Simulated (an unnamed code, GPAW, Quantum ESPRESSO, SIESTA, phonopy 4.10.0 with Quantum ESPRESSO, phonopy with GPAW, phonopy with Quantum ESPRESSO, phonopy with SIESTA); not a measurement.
# BaSnTe3 (Pm-3m): frozen phonons in the unit cell

Wanted: relaxed cell and Γ modes of BaSnTe3 (Pm-3m), from more than one program.

Method: DFT PBE, scalar-relativistic, plane waves, JTH PAW pseudopotentials (first level), in Quantum ESPRESSO 7.5.

The structure was built from a prototype and need not be the compound's stable phase.

## 1. The starting structure

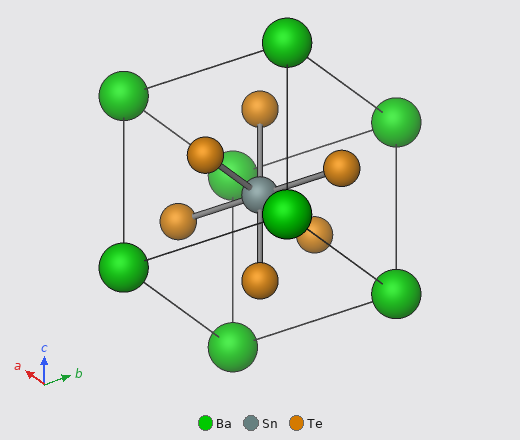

The starting structure, seen from a free direction (barium green, tin teal, tellurium orange). Some periodic images of atoms are drawn too.

Coordinates:

```cif
data_structure
_symmetry_space_group_name_H-M 'Pm-3m'
_symmetry_Int_Tables_number 221
_cell_length_a 6.0916
_cell_length_b 6.0916
_cell_length_c 6.0916
_cell_angle_alpha 90.000
_cell_angle_beta 90.000
_cell_angle_gamma 90.000
_cell_volume 226.04
loop_
_atom_site_label
_atom_site_type_symbol
_atom_site_symmetry_multiplicity
_atom_site_Wyckoff_symbol
_atom_site_fract_x
_atom_site_fract_y
_atom_site_fract_z
_atom_site_occupancy
Ba1 Ba 1 a 0.00000 0.00000 0.00000 1
Sn1 Sn 1 b 0.50000 0.50000 0.50000 1
Te1 Te 3 c 0.50000 0.50000 0.00000 1
```

## 2. A first look

A cheap run with smearing and empty bands tells whether the crystal has a gap, which sets the smearing width and the k meshes later on.

This step: DFT PBE, scalar-relativistic, plane waves, PAW; PAW set soft_1 (unnamed code).

The input, input.yaml:

```yaml
crystal:
  lattice:
    - [6.0916, 0.0, 0.0]
    - [0.0, 6.0916, 0.0]
    - [0.0, 0.0, 6.0916]
  atoms:
    - { symbol: Ba, position: [0.0, 0.0, 0.0] }
    - { symbol: Sn, position: [0.5, 0.5, 0.5] }
    - { symbol: Te, position: [0.5, 0.5, 0.0] }
    - { symbol: Te, position: [0.5, 0.0, 0.5] }
    - { symbol: Te, position: [0.0, 0.5, 0.5] }
kpoints:
  mp_grid: { grid: [4, 4, 4] }
hamiltonian:
  xc: pbe
  pseudopotentials: { kind: paw, paw: { folder: soft_1 } }
scf:
  occupations: { method: gaussian, width: 0.1 }
output:
  forces: true
  stress: true
  eigenvalues: true
```

Command:

```sh
> dft run input.yaml --threads 4 --pin off --max-ram 9216MiB --backend cpu --events-out ev --progress --plain --runs-dir out
```

Numbers of over 12 decimals in the logs are rounded to 6 here.

What it wrote:

```text
Engine: dft, aarch64-unknown-linux-gnu
Pseudopotentials: kind: paw
Pseudopotential: Ba, paw, valence charge 10, recommended cutoff 420 eV (normal), soft_1/Ba.paw
Pseudopotential: Sn, paw, valence charge 14, recommended cutoff 420 eV (normal), soft_1/Sn.paw
Pseudopotential: Te, paw, valence charge 16, recommended cutoff 420 eV (normal), soft_1/Te.paw
Functional definition: PBE
  parameter kappa = 0.804
  parameter beta = 0.066725
  exchange = pbe_x(kappa = kappa, mu = beta*pi^2/3)
  correlation = pbe_c(beta = beta)
Crystal: 5 atoms, lattice volume = 226.045 Å³
Basis set: ecut = 420 eV, 4385 PW (Γ), exchange–correlation on 90×90×90 points (8 copies of the dense FFT grid, shifted against one another)
Bands: 44, of which v1, the nominal top of the filled ones, is band 36 counted from 1 (35 counted from 0)
Symmetry: 48 space group operations
Space group: Pm-3m (ITA 221), of the structure as read, at distance tolerance 6.1e-5 Å
[...]
--- Forces (eV/Å), atoms counted from 1 ---
  atom   1  Ba    -0.00000000     0.00000000     0.00000000
  atom   2  Sn     0.00000000     0.00000000    -0.00000000
  atom   3  Te    -0.00000000    -0.00000000     0.00000000
  atom   4  Te     0.00000000    -0.00000000     0.00000000
  atom   5  Te     0.00000000    -0.00000000     0.00000000
  max |Σ_I F_I| component: 4.89e-29 eV/Å
--- Stress (GPa, compression-positive) ---
       -3.603739      -0.000000       0.000000
        0.000000      -3.603739       0.000000
        0.000000       0.000000      -3.603739
  P = ⅓ Tr σ = -3.6037 GPa (-36.037 kbar)
--- Band table (eV; the first three rows and the last of 10) ---
  k-point 0: bands = [... 32 lower, 4.9434, 4.9434, 5.1270, 5.1270, 5.1270, 7.4184, 7.7621, 7.7621, ... 2 higher]
  k-point 1: bands = [... 32 lower, 4.7114, 4.7114, 4.9288, 5.0013, 5.0013, 8.0679, 8.2223, 8.2555, ... 2 higher]
  k-point 2: bands = [... 32 lower, 4.4734, 4.4827, 4.9128, 4.9128, 5.8945, 7.3178, 8.3365, 8.7779, ... 2 higher]
  k-point 9: bands = [... 32 lower, 5.0149, 5.8566, 5.8566, 5.8566, 6.9006, 6.9006, 6.9006, 7.5164, ... 2 higher]
[key lines of the parts left out:]
SCF converged after 9 iterations
Free energy (F): -32916.675427 eV
Fermi energy:    5.406149 eV
```

It took 2.1 s on 4 threads of Arm Neoverse V2, shared host; peak memory 0.6 GiB; 7.7 s of CPU time.

Worked out from the results:

```
pressure          : -3.604 GPa
volume per atom   : 45.21 Å³
gap on the k-mesh : 0 eV
```

No gap opens on this mesh, so smearing is kept; the start stands at -3.6 GPa.

## 3. Relaxing the cell, Quantum ESPRESSO PBE

A level has its own equilibrium cell, which is sought here; levels that aren't relaxed below take the first one's cell. Plane waves with JTH PAW potentials: the basis doesn't move with the atoms and converges with the cutoff.

This step: DFT PBE, scalar-relativistic, plane waves, JTH PAW pseudopotentials (Quantum ESPRESSO 7.5).

The input, relax.py:

```python
import os
import numpy as np
from ase.io import read, write
from ase.calculators.espresso import Espresso, EspressoProfile
from ase.constraints import FixSymmetry
from ase.optimize import BFGS
from ase.filters import FrechetCellFilter

def calculator(label):
    return Espresso(profile=EspressoProfile(command='mpirun -n 4 pw.x -nk 4', pseudo_dir=os.path.abspath('pseudo')), directory=label,
                    pseudopotentials={'Ba': 'Ba.upf', 'Sn': 'Sn.upf', 'Te': 'Te.upf'}, kpts=(6, 6, 6),
                    input_data=dict(ecutwfc=54.0, ecutrho=270.0, occupations='smearing', smearing='fd', degauss=0.00735, conv_thr=1e-10,
                                    mixing_beta=0.7, electron_maxstep=200, tprnfor=True, tstress=True, disk_io='none'))

atoms = read('POSCAR')
atoms.set_constraint(FixSymmetry(atoms, symprec=1e-3))
atoms.calc = calculator('relax')
opt = BFGS(FrechetCellFilter(atoms), trajectory='relax.traj')
if not opt.run(fmax=0.002, steps=80):
    raise RuntimeError('relaxation not converged')
print('cell', atoms.cell.cellpar().round(4), 'volume per atom', round(atoms.get_volume() / len(atoms), 4))
```

The input, POSCAR:

```
Ba Sn Te
 1.0000000000000000
     6.0915999999999997    0.0000000000000000    0.0000000000000000
     0.0000000000000000    6.0915999999999997    0.0000000000000000
     0.0000000000000000    0.0000000000000000    6.0915999999999997
 Ba  Sn  Te 
   1   1   3
Direct
  0.0000000000000000  0.0000000000000000  0.0000000000000000
  0.5000000000000000  0.5000000000000000  0.5000000000000000
  0.5000000000000000  0.5000000000000000  0.0000000000000000
  0.5000000000000000  0.0000000000000000  0.5000000000000000
  0.0000000000000000  0.5000000000000000  0.5000000000000000
```

Command:

```sh
> python relax.py
```

What it wrote:

```text
[clock times left out]
Step          Energy          fmax
BFGS:    0   -26752.163175        0.953377
BFGS:    1   -26752.200490        0.910334
BFGS:    2   -26752.517369        0.137043
BFGS:    3   -26752.521174        0.030135
BFGS:    4   -26752.521809        0.000789
cell [ 5.803  5.803  5.803 90.    90.    90.   ] volume per atom 39.0831
```

Step by step:

| step | energy less that of the first step (eV) | volume (Å³) |
| --- | --- | --- |
| 1 | 0.0000 | 226.04 |
| 2 | -0.0373 | 224.20 |
| 3 | -0.3542 | 198.85 |
| 4 | -0.3580 | 194.67 |
| 5 | -0.3586 | 195.42 |

| conventional cell, symmetrised | before | after | change |
| --- | --- | --- | --- |
| a (Å) | 6.092 | 5.803 | -4.7 % |
| b (Å) | 6.092 | 5.803 | -4.7 % |
| c (Å) | 6.092 | 5.803 | -4.7 % |
| volume (Å³/atom) | 45.21 | 39.08 | -13.6 % |

The relaxed structure:

```cif
data_structure
_symmetry_space_group_name_H-M 'P 1'
_symmetry_Int_Tables_number 1
_cell_length_a 5.8030
_cell_length_b 5.8030
_cell_length_c 5.8030
_cell_angle_alpha 90.000
_cell_angle_beta 90.000
_cell_angle_gamma 90.000
_cell_volume 195.42
loop_
_atom_site_label
_atom_site_type_symbol
_atom_site_fract_x
_atom_site_fract_y
_atom_site_fract_z
_atom_site_occupancy
Ba1 Ba 0.00000 0.00000 0.00000 1
Sn2 Sn 0.50000 0.50000 0.50000 1
Te3 Te 0.50000 0.50000 0.00000 1
Te4 Te 0.50000 0.00000 0.50000 1
Te5 Te 0.00000 0.50000 0.50000 1
```

Worked out from the results:

```
volume per atom : 39.08 Å³
```

The cutoff is raised for this step, since the stress converges more slowly than the forces and a low one would shrink the cell.

## 4. Displaced cells, Quantum ESPRESSO PBE (own cell)

At the zone centre all cells move alike, so single atoms of the unit cell are moved, by 0.02 Å along the few directions that symmetry leaves unlike.

The input, forces.py:

```python
import os
import numpy as np
from ase.io import read, write
from ase.calculators.espresso import Espresso, EspressoProfile
from glob import glob

def calculator(label):
    return Espresso(profile=EspressoProfile(command='mpirun -n 4 pw.x -nk 4', pseudo_dir=os.path.abspath('pseudo')), directory=label,
                    pseudopotentials={'Ba': 'Ba.upf', 'Sn': 'Sn.upf', 'Te': 'Te.upf'}, kpts=(6, 6, 6),
                    input_data=dict(ecutwfc=40.0, ecutrho=200.0, occupations='smearing', smearing='fd', degauss=0.00735, conv_thr=1e-10,
                                    mixing_beta=0.7, electron_maxstep=200, tprnfor=True, tstress=False, disk_io='none'))

forces = []
for name in sorted(glob('POSCAR-*')):
    atoms = read(name, format='vasp')
    atoms.calc = calculator(name.replace('POSCAR', 'disp'))
    forces.append(atoms.get_forces())
    print(name, 'energy', round(atoms.get_potential_energy(), 6), 'eV  largest force', round(float(abs(forces[-1]).max()), 5), 'eV/A', flush=True)
np.save('forces.npy', np.array(forces))
```

The input, POSCAR:

```
Ba Sn Te
 1.0000000000000000
     5.8030047999999974    0.0000000000000000    0.0000000000000000
     0.0000000000000000    5.8030047999999974    0.0000000000000000
     0.0000000000000000    0.0000000000000000    5.8030047999999974
 Ba  Sn  Te 
   1   1   3
Direct
  0.0000000000000000  0.0000000000000000  0.0000000000000000
  0.5000000000000000  0.5000000000000000  0.5000000000000000
  0.5000000000000000  0.5000000000000000  0.0000000000000000
  0.5000000000000000  0.0000000000000000  0.5000000000000000
  0.0000000000000000  0.5000000000000000  0.5000000000000000
```

The input, displace.py:

```python
import phonopy
from phonopy.interface.calculator import read_crystal_structure, write_supercells_with_displacements

cell, info = read_crystal_structure('POSCAR', interface_mode='vasp')
ph = phonopy.Phonopy(cell, supercell_matrix=[1, 1, 1], primitive_matrix='P')
ph.generate_displacements(distance=0.02)
write_supercells_with_displacements('vasp', ph.supercell, ph.supercells_with_displacements)
ph.save('phonopy_disp.yaml')
print(len(ph.supercells_with_displacements), 'displaced supercells of', len(ph.supercell), 'atoms')
```

Command:

```sh
> python displace.py
> python forces.py
```

What it wrote:

```text
POSCAR-001 energy -26752.503186 eV  largest force 0.00559 eV/A
POSCAR-002 energy -26752.502529 eV  largest force 0.08979 eV/A
POSCAR-003 energy -26752.502604 eV  largest force 0.08214 eV/A
```

The largest force components lie between 0.0056 and 0.090 eV/Å. The forces are taken at 40 Ry, well under the cutoff of the relaxation, so they carry a larger basis error.

## 5. Force constants by phonopy, Quantum ESPRESSO PBE (own cell)

Forces over shifts give the constants, symmetry fills in the rest, and the drift of the forces is removed so that the acoustic modes vanish at Γ.

The input, phonons.py:

```python
import numpy as np
import phonopy

ph = phonopy.load('phonopy_disp.yaml', produce_fc=False, is_nac=False)
f = np.load('forces.npy')
ph.forces = f - f.mean(axis=1, keepdims=True)
ph.produce_force_constants()
ph.symmetrize_force_constants()
ph.run_qpoints([[0, 0, 0]])
print('THz', np.round(ph.qpoints.frequencies[0], 3))
ph.set_irreps([0, 0, 0], degeneracy_tolerance=0.05)
ph.show_irreps()
```

Command:

```sh
> python phonons.py
```

What it wrote:

```text
THz [-1.461 -1.461 -1.461 -1.111 -1.111 -1.111 -0.482 -0.482 -0.482 -0.
  0.     0.     4.271  4.271  4.271]

-------------------------------
  Irreducible representations
-------------------------------
q-point: [0. 0. 0.]
Point group: m-3m
Point group at q-point: m-3m

Original rotation matrices:

     1         2         3         4         5         6
 --------  --------  --------  --------  --------  --------
  1  0  0  -1  0  0   0 -1  0   0  1  0  -1  0  0   1  0  0
  0  1  0   0 -1  0   1  0  0  -1  0  0   0 -1  0   0  1  0
  0  0  1   0  0 -1   0  0  1   0  0 -1   0  0  1   0  0 -1

     7         8         9        10        11        12
 --------  --------  --------  --------  --------  --------
  0  1  0   0 -1  0   1  0  0  -1  0  0   0 -1  0   0  1  0
 -1  0  0   1  0  0   0 -1  0   0  1  0  -1  0  0   1  0  0
  0  0  1   0  0 -1   0  0 -1   0  0  1   0  0 -1   0  0  1

    13        14        15        16        17        18
 --------  --------  --------  --------  --------  --------
 -1  0  0   1  0  0   0  1  0   0 -1  0   0  0  1   0  0 -1
  0  1  0   0 -1  0   1  0  0  -1  0  0   1  0  0  -1  0  0
  0  0 -1   0  0  1   0  0 -1   0  0  1   0  1  0   0 -1  0

    19        20        21        22        23        24
 --------  --------  --------  --------  --------  --------
  0  0  1   0  0 -1   0  0  1   0  0 -1   0  0  1   0  0 -1
  0 -1  0   0  1  0  -1  0  0   1  0  0   0  1  0   0 -1  0
  1  0  0  -1  0  0   0 -1  0   0  1  0  -1  0  0   1  0  0

    25        26        27        28        29        30
 --------  --------  --------  --------  --------  --------
  0  0 -1   0  0  1   0  0 -1   0  0  1   0  0 -1   0  0  1
  1  0  0  -1  0  0   0 -1  0   0  1  0  -1  0  0   1  0  0
  0 -1  0   0  1  0  -1  0  0   1  0  0   0  1  0   0 -1  0

    31        32        33        34        35        36
 --------  --------  --------  --------  --------  --------
  0  0 -1   0  0  1   0  1  0   0 -1  0   1  0  0  -1  0  0
[...]
37        38        39        40        41        42
 --------  --------  --------  --------  --------  --------
[...]
43        44        45        46        47        48
 --------  --------  --------  --------  --------  --------
[...]
Transformation matrix:

 1.000  0.000  0.000
 0.000  1.000  0.000
 0.000  0.000  1.000

Rotation matrices after transformation matrix:

     E         i        C4        S4       C4^2       sgh
 --------  --------  --------  --------  --------  --------
[...]
C4        S4       C4^2       sgh       C2        sgd
 --------  --------  --------  --------  --------  --------
[...]
C4^2       sgh       C2        sgd       C3        S6
 --------  --------  --------  --------  --------  --------
[...]
C2        sgd       C3        S6        C4        S4
 --------  --------  --------  --------  --------  --------
[...]
C3        S6        C2        sgd       C3        S6
 --------  --------  --------  --------  --------  --------
[...]
C4        S4        C3        S6        C4        S4
 --------  --------  --------  --------  --------  --------
[...]
0  1  0   0 -1  0   0  0  1   0  0 -1   0  0  1   0  0 -1
  1  0  0  -1  0  0   1  0  0  -1  0  0   0 -1  0   0  1  0

    C3        S6        C2        sgd       C3        S6
 --------  --------  --------  --------  --------  --------
  0 -1  0   0  1  0  -1  0  0   1  0  0   0 -1  0   0  1  0
  0  0  1   0  0 -1   0  0  1   0  0 -1   0  0 -1   0  0  1
 -1  0  0   1  0  0   0  1  0   0 -1  0   1  0  0  -1  0  0

    C2        sgd       C3        S6        C4        S4
 --------  --------  --------  --------  --------  --------
 -1  0  0   1  0  0   0  1  0   0 -1  0   1  0  0  -1  0  0
  0  0 -1   0  0  1   0  0 -1   0  0  1   0  0 -1   0  0  1
  0 -1  0   0  1  0  -1  0  0   1  0  0   0  1  0   0 -1  0

Character table:

  1 (  -1.461): T1u
    ( 3,   0.0) ( 3, 180.0) ( 1,   0.0) ( 1, 180.0) ( 1, 180.0) ( 1,   0.0)
    ( 1,   0.0) ( 1, 180.0) ( 1, 180.0) ( 1,   0.0) ( 1, 180.0) ( 1,   0.0)
    ( 1, 180.0) ( 1,   0.0) ( 1, 180.0) ( 1,   0.0) ( 0,   0.0) ( 0,   0.0)
    ( 1, 180.0) ( 1,   0.0) ( 0,   0.0) ( 0,   0.0) ( 1,   0.0) ( 1, 180.0)
    ( 0,   0.0) ( 0,   0.0) ( 1, 180.0) ( 1,   0.0) ( 0,   0.0) ( 0,   0.0)
    ( 1,   0.0) ( 1, 180.0) ( 0,   0.0) ( 0,   0.0) ( 1,   0.0) ( 1, 180.0)
    ( 0,   0.0) ( 0,   0.0) ( 1, 180.0) ( 1,   0.0) ( 0,   0.0) ( 0,   0.0)
    ( 1, 180.0) ( 1,   0.0) ( 0,   0.0) ( 0,   0.0) ( 1,   0.0) ( 1, 180.0)

  4 (  -1.111): T2u
    ( 3,   0.0) ( 3, 180.0) ( 1, 180.0) ( 1,   0.0) ( 1, 180.0) ( 1,   0.0)
    ( 1, 180.0) ( 1,   0.0) ( 1, 180.0) ( 1,   0.0) ( 1,   0.0) ( 1, 180.0)
    ( 1, 180.0) ( 1,   0.0) ( 1,   0.0) ( 1, 180.0) ( 0,   0.0) ( 0,   0.0)
    ( 1,   0.0) ( 1, 180.0) ( 0,   0.0) ( 0,   0.0) ( 1, 180.0) ( 1,   0.0)
    ( 0,   0.0) ( 0,   0.0) ( 1,   0.0) ( 1, 180.0) ( 0,   0.0) ( 0,   0.0)
    ( 1, 180.0) ( 1,   0.0) ( 0,   0.0) ( 0,   0.0) ( 1, 180.0) ( 1,   0.0)
    ( 0,   0.0) ( 0,   0.0) ( 1,   0.0) ( 1, 180.0) ( 0,   0.0) ( 0,   0.0)
    ( 1,   0.0) ( 1, 180.0) ( 0,   0.0) ( 0,   0.0) ( 1, 180.0) ( 1,   0.0)

  7 (  -0.482): T1u
[...]
10 (  -0.000): T1u
[...]
13 (   4.271): T1u
    ( 3,   0.0) ( 3, 180.0) ( 1,   0.0) ( 1, 180.0) ( 1, 180.0) ( 1,   0.0)
    ( 1,   0.0) ( 1, 180.0) ( 1, 180.0) ( 1,   0.0) ( 1, 180.0) ( 1,   0.0)
    ( 1, 180.0) ( 1,   0.0) ( 1, 180.0) ( 1,   0.0) ( 0,   0.0) ( 0,   0.0)
    ( 1, 180.0) ( 1,   0.0) ( 0,   0.0) ( 0,   0.0) ( 1,   0.0) ( 1, 180.0)
    ( 0,   0.0) ( 0,   0.0) ( 1, 180.0) ( 1,   0.0) ( 0,   0.0) ( 0,   0.0)
    ( 1,   0.0) ( 1, 180.0) ( 0,   0.0) ( 0,   0.0) ( 1,   0.0) ( 1, 180.0)
    ( 0,   0.0) ( 0,   0.0) ( 1, 180.0) ( 1,   0.0) ( 0,   0.0) ( 0,   0.0)
    ( 1, 180.0) ( 1,   0.0) ( 0,   0.0) ( 0,   0.0) ( 1,   0.0) ( 1, 180.0)
```

Worked out from the results:

| Item | Value |
| --- | --- |
| highest optical zone-centre mode (no LO-TO term) | 142.5 cm⁻¹ |
| lowest optical zone-centre mode | -48.74 cm⁻¹ |

No LO-TO term; unit eigenvectors of the mass-weighted matrix. Modes at Γ, with each element's share of the kinetic energy (negative means imaginary):

| mode | frequency (cm⁻¹) | symmetry | Ba % | Sn % | Te % |
| --- | --- | --- | --- | --- | --- |
| 1 | -48.7 | T1u | 16 | 20 | 63 |
| 2 | -48.7 | T1u | 16 | 20 | 63 |
| 3 | -48.7 | T1u | 16 | 20 | 63 |
| 4 | -37.1 | T2u | 0 | 0 | 100 |
| 5 | -37.1 | T2u | 0 | 0 | 100 |
| 6 | -37.1 | T2u | 0 | 0 | 100 |
| 7 | -16.1 | T1u | 62 | 25 | 13 |
| 8 | -16.1 | T1u | 62 | 25 | 13 |
| 9 | -16.1 | T1u | 62 | 25 | 13 |
| 10 | 0.0 | T1u | 21 | 19 | 60 |
| 11 | 0.0 | T1u | 21 | 19 | 60 |
| 12 | 0.0 | T1u | 21 | 19 | 60 |
| 13 | 142.5 | T1u | 0 | 36 | 64 |
| 14 | 142.5 | T1u | 0 | 36 | 64 |
| 15 | 142.5 | T1u | 0 | 36 | 64 |

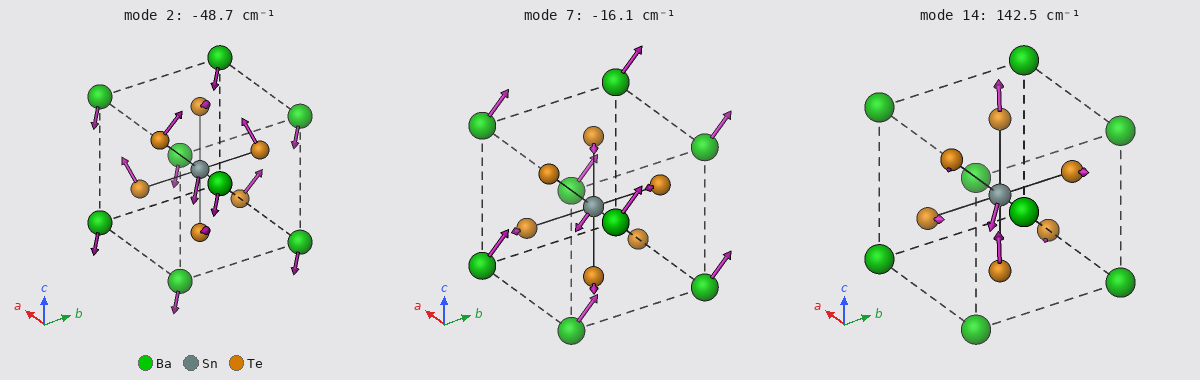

Displacement patterns of modes 2, 7 and 14 at Γ; arrows are exaggerated. Some periodic images of atoms are drawn too.

The lowest optical mode at Γ is imaginary, 49i cm⁻¹.

## 6. Relaxing the cell, GPAW PBE

A level has its own equilibrium cell, which is sought here; levels that aren't relaxed below take the first one's cell. Plane waves don't move with the atoms and converge with the cutoff; the PAW setups add fixed atomic parts.

This step: DFT PBE, scalar-relativistic, plane waves, GPAW PAW setups (GPAW 26.7.0).

The input, relax.py:

```python
import os
import numpy as np
from ase.io import read, write
from gpaw import GPAW, PW, FermiDirac
from ase.constraints import FixSymmetry
from ase.optimize import BFGS
from ase.filters import FrechetCellFilter

def calculator(label):
    return GPAW(mode=PW(650), xc='PBE', kpts={'size': (6, 6, 6), 'gamma': True}, occupations=FermiDirac(0.1),
                convergence={'forces': 1e-4, 'density': 1e-7}, maxiter=200, txt=label + '.txt')

atoms = read('POSCAR')
atoms.set_constraint(FixSymmetry(atoms, symprec=1e-3))
atoms.calc = calculator('relax')
opt = BFGS(FrechetCellFilter(atoms), trajectory='relax.traj')
if not opt.run(fmax=0.002, steps=80):
    raise RuntimeError('relaxation not converged')
print('cell', atoms.cell.cellpar().round(4), 'volume per atom', round(atoms.get_volume() / len(atoms), 4))
```

POSCAR is that of step 4.

Command:

```sh
> mpirun -n 4 gpaw python relax.py
```

What it wrote:

```text
[clock times left out]
Step          Energy          fmax
BFGS:    0      -18.436035        0.035796
BFGS:    1      -18.436081        0.033390
BFGS:    2      -18.436414        0.000303
cell [ 5.7942  5.7942  5.7942 90.     90.     90.    ] volume per atom 38.9051
cell [ 5.7942  5.7942  5.7942 90.     90.     90.    ] volume per atom 38.9051
cell [ 5.7942  5.7942  5.7942 90.     90.     90.    ] volume per atom 38.9051
cell [ 5.7942  5.7942  5.7942 90.     90.     90.    ] volume per atom 38.9051
```

Step by step:

| step | energy less that of the first step (eV) | volume (Å³) |
| --- | --- | --- |
| 1 | 0.0000 | 195.42 |
| 2 | 0.0000 | 195.36 |
| 3 | -0.0004 | 194.53 |

| conventional cell, symmetrised | before | after | change |
| --- | --- | --- | --- |
| a (Å) | 5.803 | 5.794 | -0.2 % |
| b (Å) | 5.803 | 5.794 | -0.2 % |
| c (Å) | 5.803 | 5.794 | -0.2 % |
| volume (Å³/atom) | 39.08 | 38.91 | -0.5 % |

The relaxed structure:

```cif
data_structure
_symmetry_space_group_name_H-M 'P 1'
_symmetry_Int_Tables_number 1
_cell_length_a 5.7942
_cell_length_b 5.7942
_cell_length_c 5.7942
_cell_angle_alpha 90.000
_cell_angle_beta 90.000
_cell_angle_gamma 90.000
_cell_volume 194.53
loop_
_atom_site_label
_atom_site_type_symbol
_atom_site_fract_x
_atom_site_fract_y
_atom_site_fract_z
_atom_site_occupancy
Ba1 Ba 0.00000 0.00000 0.00000 1
Sn2 Sn 0.50000 0.50000 0.50000 1
Te3 Te 0.50000 0.50000 0.00000 1
Te4 Te 0.50000 0.00000 0.50000 1
Te5 Te 0.00000 0.50000 0.50000 1
```

Worked out from the results:

- volume per atom: 38.91 Å³

Its volume is 0.5 % below that of the first level. The cutoff is raised for this step, since the stress converges more slowly than the forces and a low one would shrink the cell.

(Continued in part 2 of 2.)

[Host names and launcher messages were left out of these logs when they were recorded.]

[Logs are printed without paths, hosts, clocks, repeated set-up lines and the standing remarks that a program may print on its own settings, such as how far it seeks lower states.]

[Hosts, paths, dates, database ids (printed as entryN), source tags and the programs' standing remarks are cut or masked in the printed files.]
